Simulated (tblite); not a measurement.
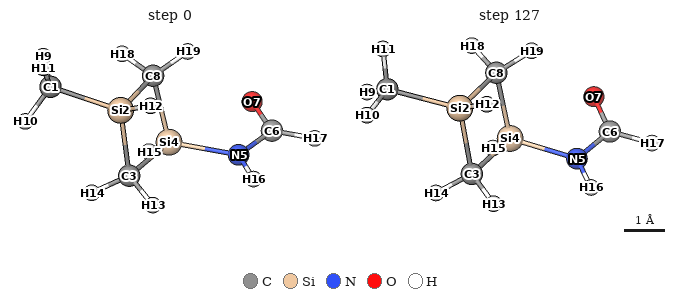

The structure of C₄H₁₁NOSi₂ before (left) and after (right) a relaxation, at one scale.

The picture is a ball-and-stick view, seen at a tilt.

All numbers below come from tblite, GFN2-xTB geometry optimisation, gas phase. 

Q: What changed between the two?

A: The largest move after the best rigid fit is that of H9, 1.00 Å. Largest moves by element: H 1.00 Å, O 0.28 Å, N 0.16 Å, Si 0.16 Å, C 0.12 Å. Among the contacts that change: Si4–O7 2.917 → 2.737 Å, N5–C6 1.434 → 1.335 Å, Si2–C3 1.844 → 1.920 Å, Si2–C8 1.873 → 1.924 Å. Among the angles between lasting bonds that change: H18–C8–H19 115.0° → 106.5°, C8–Si4–H15 115.1° → 121.6°, C3–Si4–N5 113.0° → 107.0°. Among other motions, torsion angles change about C1–Si2 by about 55°. After 127 geometry steps the energy has fallen by 0.821 eV.

The GFN2-xTB geometry optimisation behind this (19 atoms in its input) needed 2 s (wall time) on one thread of Arm Neoverse N1, with a peak memory of 0.18 GiB. The host was shared with other jobs, which can slow a run.
